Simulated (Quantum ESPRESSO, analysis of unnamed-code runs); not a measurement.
# In_Li in Li2O (Fm-3m): configuration coordinates (+1/0) (Quantum ESPRESSO), part 2 of 2

How strongly does a change of charge (+1/0) at In_Li couple to the lattice of Li2O (Fm-3m)? Model: a cell of 96 host atoms with 1 Li taken out and 1 In put in.

Quantum ESPRESSO 7.5; Quantum ESPRESSO plane-wave DFT, LDA, GBRV 1.5 LDA potentials; two charge states of a defect supercell and the line between their minima.

So far: The starting structure; Relaxation at charge +1.

## (3) Relaxation at charge 0

Level of this step: Quantum ESPRESSO plane-wave DFT, LDA, GBRV 1.5 LDA potentials; relaxation of all atoms of a defect supercell at fixed charge in a uniform background (Quantum ESPRESSO).

The state with one electron more starts from the ideal cell with other random displacements.

pw.in reads:

```
&CONTROL
  calculation = 'relax'
  prefix = 'pwscf'
  outdir = './tmp'
  pseudo_dir = './pseudo'
  tprnfor = .true.
  disk_io = 'low'
  nstep = 90
  forc_conv_thr = 0.00047
  etot_conv_thr = 0.0001
/
&SYSTEM
  ibrav = 0
  nat = 96
  ntyp = 3
  ecutwfc = 45
  ecutrho = 360
  nbnd = 205
  occupations = 'smearing'
  smearing = 'fd'
  degauss = 0.00073499
  nosym = .true.
/
&ELECTRONS
  conv_thr = 1d-07
  electron_maxstep = 100
  mixing_beta = 0.5
/
&IONS
  ion_dynamics = 'bfgs'
/
ATOMIC_SPECIES
Li     6.9400 li_lda_v1.4.uspp.F.UPF
In   114.8180 in_lda_v1.4.uspp.F.UPF
O     15.9990 o_lda_v1.2.uspp.F.UPF
CELL_PARAMETERS angstrom
   8.9952504604    0.0000000000    0.0000000000
   0.0000000000    8.9952504604    0.0000000000
   0.0000000000    0.0000000000    8.9952504604
ATOMIC_POSITIONS angstrom
Li     1.1353291303    1.1309481112    3.3767016649
Li     1.1118279358    3.3887599914    1.1066400910
[... 1 atom line left out ...]
In     3.3592210357    3.3877316838    3.3850391140
[... 15 atom lines left out ...]
Li     3.3823185428    3.3708546325    5.6152368536
[... 3 atom lines left out ...]
O      2.2330588577    2.2328189148    4.4988316319
[... 10 atom lines left out ...]
O      2.2550232700    4.4854470605    2.2559895226
[... 22 atom lines left out ...]
O      4.4984624952    2.2463778561    2.2539878917
[... 34 atom lines left out ...]
O      4.5250924835    4.5058309911    4.5426169778
[... 2 atom lines left out ...]
O      6.7414711524    6.7671667373    4.4871079985
K_POINTS gamma
```

Started as:

```bash
$ OMP_NUM_THREADS=1 mpirun -n 4 pw.x -in pw.in > pw.out
```

Output:

```text
[shortened: banners, details of potentials and solvers, and blank lines are left out]
[banner, memory and clock lines left out]
     gamma-point specific algorithms are used
     one sub-group per band group will be used
     bravais-lattice index     =            0
     lattice parameter (alat)  =      16.9986  a.u.
     unit-cell volume          =    4911.7514 (a.u.)^3
     number of atoms/cell      =           96
     number of atomic types    =            3
     number of electrons       =       394.00
     number of Kohn-Sham states=          205
     kinetic-energy cutoff     =      45.0000  Ry
     charge density cutoff     =     360.0000  Ry
     scf convergence threshold =      1.0E-07
     mixing beta               =       0.5000
     number of iterations used =            8  plain     mixing
     energy convergence thresh.=      1.0E-04
     force convergence thresh. =      4.7E-04
     Exchange-correlation= SLA  PZ   NOGX NOGC
                           (   1   1   0   0   0   0   0)
     nstep                     =           90
     crystal axes: (cart. coord. in units of alat)
               a(1) = (   1.000000   0.000000   0.000000 )
               a(2) = (   0.000000   1.000000   0.000000 )
               a(3) = (   0.000000   0.000000   1.000000 )
     PseudoPot. # 1 for Li read from file:
     li_lda_v1.4.uspp.F.UPF
     Pseudo is Ultrasoft, Zval =  3.0
     PseudoPot. # 2 for In read from file:
     in_lda_v1.4.uspp.F.UPF
     Pseudo is Ultrasoft + core correction, Zval = 13.0
[...]
PseudoPot. # 3 for O  read from file:
     o_lda_v1.2.uspp.F.UPF
     Pseudo is Ultrasoft + core correction, Zval =  6.0
[...]
Total force =     0.003457     Total SCF correction =     0.000036
[...]
number of scf cycles    =  16
     number of bfgs steps    =  15
     energy             old  =   -2075.6380466804 Ry
     energy             new  =   -2075.6380793748 Ry
     CASE: energy            _new < energy            _old
     new trust radius        =       0.0029053146 bohr
[...]
ATOMIC_POSITIONS (angstrom)
Li               1.0835260651        1.0848862701        3.4147919425
[...]
Self-consistent Calculation
     iteration #  1     ecut=    45.00 Ry     beta= 0.50
     total energy              =   -2075.63809473 Ry
     estimated scf accuracy    <       0.00000589 Ry
     iteration #  2     ecut=    45.00 Ry     beta= 0.50
[...]
total energy              =   -2075.63809613 Ry
     estimated scf accuracy    <          2.5E-09 Ry
     iteration #  7     ecut=    45.00 Ry     beta= 0.50
[...]
k = 0.0000 0.0000 0.0000 ( 12587 PWs)   bands (ev):
   -38.6116 -38.5921 -38.5915 -38.5543 -38.5529 -38.5525 -38.3503 -38.3358
[...]
the Fermi energy is     6.9664 ev
!    total energy              =   -2075.63809613 Ry
     estimated scf accuracy    <          4.0E-10 Ry
[...]
convergence has been achieved in   7 iterations
     Forces acting on atoms (cartesian axes, Ry/au):
     atom    1 type  1   force =     0.00000684    0.00006173    0.00010166
[...]
Total force =     0.002491     Total SCF correction =     0.000039
[...]
bfgs converged in  17 scf cycles and  16 bfgs steps
[...]
End of BFGS Geometry Optimization
     Final energy             =   -2075.6380961331 Ry
[...]
ATOMIC_POSITIONS (angstrom)
Li               1.0835260651        1.0848862701        3.4147919425
```

The steps of the relaxation:

| step | energy less that of the first step (eV) |
| --- | --- |
| 0 | 0.0000 |
| 1 | -1.6822 |
| 2 | -2.8014 |
| 3 | -3.0352 |
| 4 | -3.1565 |
| 5 | -3.2339 |
| 6 | -3.2628 |
| 7 | -3.2794 |
| 8 | -3.2889 |
| 9 | -3.2969 |
| 10 | -3.3018 |
| 11 | -3.3051 |
| 12 | -3.3078 |
| 13 | -3.3097 |
| 14 | -3.3107 |
| 15 | -3.3112 |
| 16 | -3.3114 |

The atoms that moved most (Å):

| atom | dx | dy | dz | length |
| --- | --- | --- | --- | --- |
| O35 | -0.181 | 0.171 | -0.183 | 0.309 |
| O58 | 0.160 | -0.169 | -0.175 | 0.292 |
| O24 | -0.154 | -0.168 | 0.163 | 0.280 |
| O93 | 0.154 | 0.166 | 0.135 | 0.264 |
| Li20 | 0.002 | 0.005 | 0.174 | 0.174 |
| Li89 | 0.109 | 0.085 | 0.089 | 0.165 |
| Li54 | 0.163 | 0.009 | 0.010 | 0.163 |
| Li17 | -0.089 | -0.092 | 0.096 | 0.160 |

Levels next to the filling edge at the end (bands from 1, the run's own zero):

| spin | band | energy (eV) | filled by count |
| --- | --- | --- | --- |
| both | 193 | 2.889 | yes |
| both | 194 | 3.343 | yes |
| both | 195 | 3.344 | yes |
| both | 196 | 3.347 | yes |
| both | 197 | 6.341 | yes |
| both | 198 | 7.989 | no |
| both | 199 | 7.997 | no |
| both | 200 | 8.011 | no |
| both | 201 | 9.378 | no |
| both | 202 | 9.383 | no |

First to last step the energy falls by 3.311 eV; the largest move, 0.31 Å, is that of O35.

## (4) Single points along the line

The straight line between the two minima reduces the change of structure to one coordinate; points past both ends test how harmonic the wells are.

R(λ) = R₀ + λ (R₁ − R₀), centre of mass held: λ = 0 is the minimum of charge 0, λ = 1 that of charge +1. One of the runs, charge +1 at λ = 0:

pw.in reads:

```
&CONTROL
  calculation = 'scf'
  prefix = 'pwscf'
  outdir = './tmp'
  pseudo_dir = './pseudo'
  tprnfor = .true.
  disk_io = 'low'
/
&SYSTEM
  ibrav = 0
  nat = 96
  ntyp = 3
  ecutwfc = 45
  ecutrho = 360
  nbnd = 205
  occupations = 'smearing'
  smearing = 'fd'
  degauss = 0.00073499
  nspin = 2
  starting_magnetization(1) = 0.1667
  starting_magnetization(2) = 0.0385
  starting_magnetization(3) = 0.0833
  tot_magnetization = 1
  tot_charge = 1
  nosym = .true.
/
&ELECTRONS
  conv_thr = 1d-07
  electron_maxstep = 100
  mixing_beta = 0.3
  startingpot = 'file'
  startingwfc = 'file'
/
ATOMIC_SPECIES
Li     6.9400 li_lda_v1.4.uspp.F.UPF
In   114.8180 in_lda_v1.4.uspp.F.UPF
O     15.9990 o_lda_v1.2.uspp.F.UPF
CELL_PARAMETERS angstrom
   8.9952504604    0.0000000000    0.0000000000
   0.0000000000    8.9952504604    0.0000000000
   0.0000000000    0.0000000000    8.9952504604
ATOMIC_POSITIONS angstrom
Li     1.0835260651    1.0848862701    3.4147919425
Li     1.0881956703    3.4099858383    1.0836471936
[... 1 atom line left out ...]
In     3.3737844451    3.3755304175    3.3806427755
[... 3 atom lines left out ...]
Li     3.3747811390    3.3648151401    0.9667179690
[... 15 atom lines left out ...]
O      2.0787770445    2.0646694664    4.6613533575
[... 10 atom lines left out ...]
O      2.0741301675    4.6562970715    2.0733822553
[... 22 atom lines left out ...]
O      4.6588937342    2.0773004131    2.0788468725
[... 34 atom lines left out ...]
O      4.6795772672    4.6720868315    4.6775521539
[... 2 atom lines left out ...]
O      6.7785289047    6.7750235570    4.5091295649
K_POINTS gamma
```

Output:

```text
[shortened: banners, details of potentials and solvers, and blank lines are left out]
[banner, memory and clock lines left out]
     gamma-point specific algorithms are used
     one sub-group per band group will be used
     bravais-lattice index     =            0
     lattice parameter (alat)  =      16.9986  a.u.
     unit-cell volume          =    4911.7514 (a.u.)^3
     number of atoms/cell      =           96
     number of atomic types    =            3
     number of electrons       =       393.00 (up: 197.00, down: 196.00)
     number of Kohn-Sham states=          205
     kinetic-energy cutoff     =      45.0000  Ry
     charge density cutoff     =     360.0000  Ry
     scf convergence threshold =      1.0E-07
     mixing beta               =       0.3000
     number of iterations used =            8  plain     mixing
     Exchange-correlation= SLA  PZ   NOGX NOGC
                           (   1   1   0   0   0   0   0)
     crystal axes: (cart. coord. in units of alat)
[...]
total energy              =   -2075.96334737 Ry
     estimated scf accuracy    <      12.21122653 Ry
     total magnetization       =     1.00 Bohr mag/cell
[...]
iteration # 12     ecut=    45.00 Ry     beta= 0.30
[...]
k = 0.0000 0.0000 0.0000 ( 12587 PWs)   bands (ev):
   -38.9908 -38.9810 -38.9749 -38.9601 -38.9520 -38.9495 -38.2882 -38.2658
[...]
k = 0.0000 0.0000 0.0000 ( 12587 PWs)   bands (ev):
   -38.9873 -38.9774 -38.9715 -38.9569 -38.9491 -38.9466 -38.2878 -38.2656
[...]
the spin up/dw Fermi energies are     7.0232    3.9489 ev
!    total energy              =   -2076.07245250 Ry
     estimated scf accuracy    <       0.00000008 Ry
[...]
total magnetization       =     1.00 Bohr mag/cell
     absolute magnetization    =     1.06 Bohr mag/cell
     convergence has been achieved in  12 iterations
     Forces acting on atoms (cartesian axes, Ry/au):
     atom    1 type  1   force =    -0.00800923   -0.00790556   -0.00476153
[...]
Total force =     0.170091     Total SCF correction =     0.000530
```

Energies over each state's relaxed minimum (eV):

| λ | Q (amu½ Å) | charge +1 | charge 0 |
| --- | --- | --- | --- |
| -0.5 | -0.611 | 1.2784 | 0.1363 |
| 0 | 0.000 | 0.5830 | 0.0000 |
| 0.33 | 0.403 | 0.2658 | 0.0608 |
| 0.67 | 0.819 | 0.0653 | 0.2470 |
| 1 | 1.222 | 0.0000 | 0.5449 |
| 1.5 | 1.833 | 0.1610 | 1.2127 |

## (5) Configuration-coordinate diagram

Each curve is fitted by a parabola E = ½ Ω² Q² through its minimum; S = relaxation energy / ħΩ.

ΔQ = 1.222 amu½ Å, ΔR = 0.343 Å, modal mass 12.7 amu.

| state | ħΩ (meV) | relaxation energy (eV) | S | largest miss (meV) |
| --- | --- | --- | --- | --- |
| charge +1 | 56.6 | 0.583 | 10.30 | 18.0 |
| charge 0 | 55.0 | 0.545 | 9.91 | 4.6 |

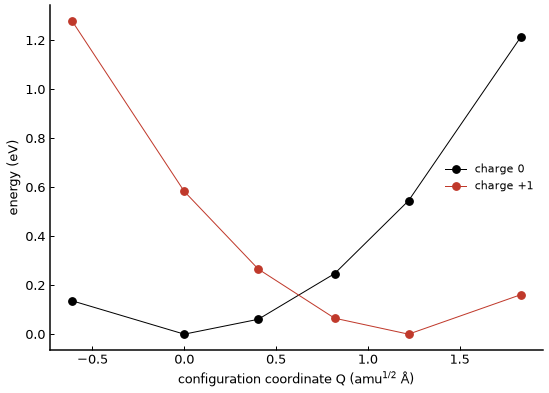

The computed points of both states, each from its own minimum.

## (6) What came out

```
ΔQ                                 : 1.22 amu½ Å
relaxation energy of charge plus 1 : 0.58 eV
relaxation energy of charge 0      : 0.54 eV
Huang–Rhys factor of charge 0      : 9.9
```

**Reading.** The change of charge moves the atoms by ΔQ = 1.22 amu½ Å, and the cell's lattice takes up 0.58 eV (charge +1) and 0.54 eV (charge 0). From the minimum of charge 0 to that of charge +1 the largest moves are 0.11 to 0.14 Å, by 4 O atoms, 2.2 to 2.3 Å from the defect's centre. These are differences at fixed charge from uncorrected cell energies; ions beyond the cell can't answer, so in an ionic host they are too small. No level is placed here, since that needs the host's edges and a correction. Limits: one start from small random displacements, which can miss a deeper distorted minimum; one cell of 96 atoms at the zone centre, images 9.0 Å apart; that one point can miss the host's band edges, so a level near an edge may be bound by the sampling alone; LDA makes the gap too small and tends to spread out bound carriers.

[Logs are printed without paths, hosts, clocks, repeated set-up lines and the standing remarks that a program may print on its own settings, such as how far it seeks lower states.]

[Hosts, paths, dates, database ids (printed as entryN), source tags and the programs' standing remarks are cut or masked in the printed files.]
